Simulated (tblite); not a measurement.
# C7H10FN3: the cost of one run

The runs use tblite 0.8.0 and PySCF 2.14.0, with density-fitted response routines of our own; the level of theory stands in each step. All values are computed, except where a source is named. Atoms are numbered from 0 throughout.

### 1 Starting geometry

21 atoms, charge 0, multiplicity 1; geometry from: force field or distance geometry start.

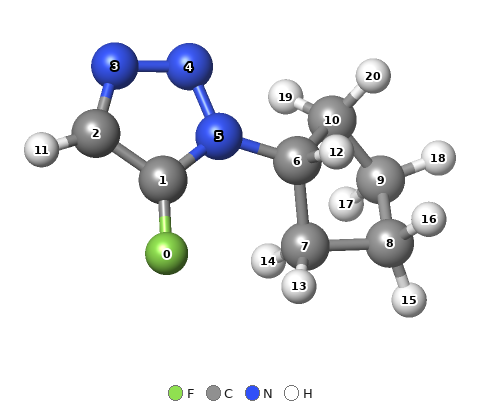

As it starts; fluorine green, carbon grey, nitrogen blue, hydrogen white, atoms numbered.

### 2 Optimising the geometry with GFN2-xTB

What the job is given:

```
{"job": {"kind": "relax", "xc": "GFN2-xTB", "basis": "xTB"}, "charge": 0, "multiplicity": 1}
F      2.163200     1.849100    -0.602400
C      2.263100     0.530500    -0.354600
C      3.414600    -0.212900    -0.630200
N      3.137200    -1.450900    -0.250200
N      1.911600    -1.524200     0.271900
N      1.368500    -0.316800     0.203200
C      0.057400     0.020100     0.654400
C     -0.637300     1.073100    -0.187300
C     -2.052200     0.895600     0.383500
C     -2.242000    -0.583600     0.140600
C     -0.916400    -1.144400     0.575900
H      4.298900     0.142000    -1.072500
H      0.085300     0.444700     1.711000
H     -0.260900     2.076700    -0.052700
H     -0.714600     0.747600    -1.254300
H     -2.791700     1.534900    -0.120200
H     -2.029100     1.031100     1.481400
H     -2.382800    -0.753200    -0.965900
H     -3.094800    -0.961500     0.723200
H     -0.548900    -1.891000    -0.121800
H     -1.038000    -1.490000     1.621400
```

The run is started by

```
OMP_NUM_THREADS=1 python probes_run.py task.json out
```

The driver reads the jobs from task.json and runs them one after another.

Q: Estimate the wall time and peak memory of this first job on 1 thread of Intel Xeon Platinum 8259CL at 2.50GHz, shared host.

About 2.1 s, with a peak of 0.18 GiB.
